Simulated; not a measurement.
# Bands of SnO₂ along high-symmetry lines

A single layer of SnO₂ with a hexagonal cell, 2.0 Å from its lowest to its highest nuclei, with a = 3.191 Å in the plane. The plot shows bands calculated with the PBEsol functional and spin–orbit coupling (a plane-wave cutoff of 420 eV and 9 × 9 × 1 k-points). Dots are the computed points. Zero is the top of the valence band.

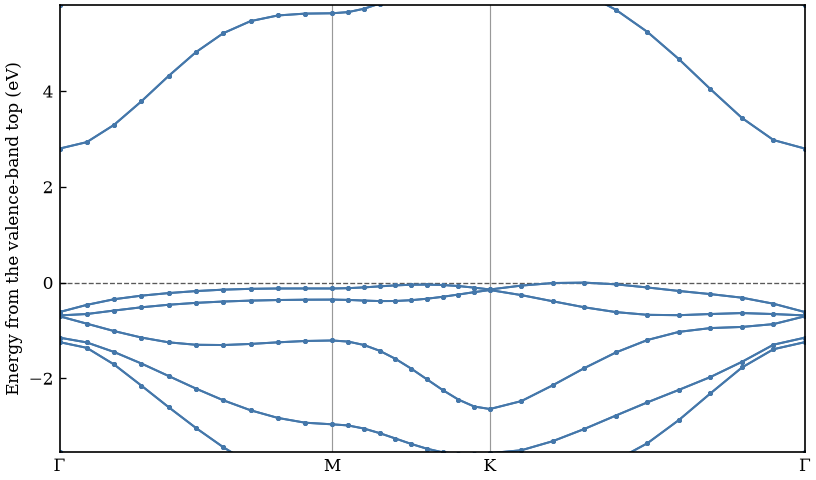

**Where on the path does the valence band peak?** Between K and Γ (about 30 % of the way from K).

**Where is the bottom of the conduction band?** At Γ.

**Is the gap on this path direct, and how large is it?** Indirect, 2.80 eV; the smallest vertical gap is 3.40 eV.

PBEsol as a rule gives too small a gap, so the measured one is probably larger.

Run time: 20 s on 4 threads of Arm Neoverse V1, shared host (SCF and bands, PBEsol, spin-orbit, SnO2, 3 atoms, k-mesh 9×9×1, cutoff 420 eV).
